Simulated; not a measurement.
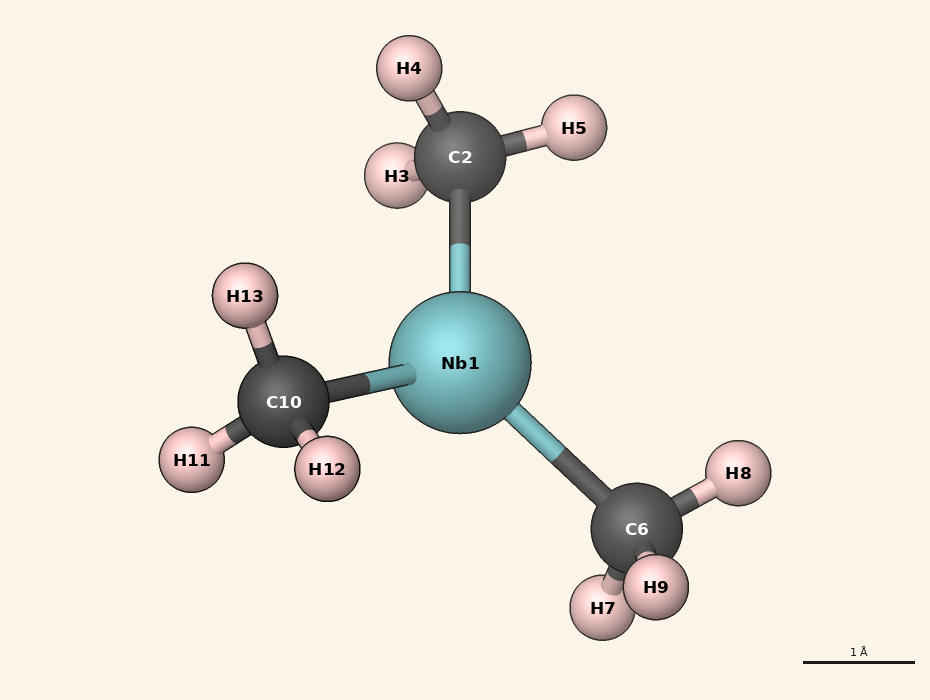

Simulated data, not a measurement (program: the program).

Numbered structure. The species is neutral and a spin triplet. Geometry: a fixed input geometry, not necessarily a minimum. Other spin states may lie lower.

Question: Describe the coordination of atom 2.

Answer: C2 has 4 neighbours (Nb1 at 2.21, H3 at 1.09, H4 at 1.09, H5 at 1.09 Å); the arrangement is tetrahedral.

Question: What is the geometry at Nb1?

Answer: Nb1 has 3 neighbours (C2 at 2.21, C6 at 2.21, C10 at 2.21 Å); the arrangement is trigonal planar.
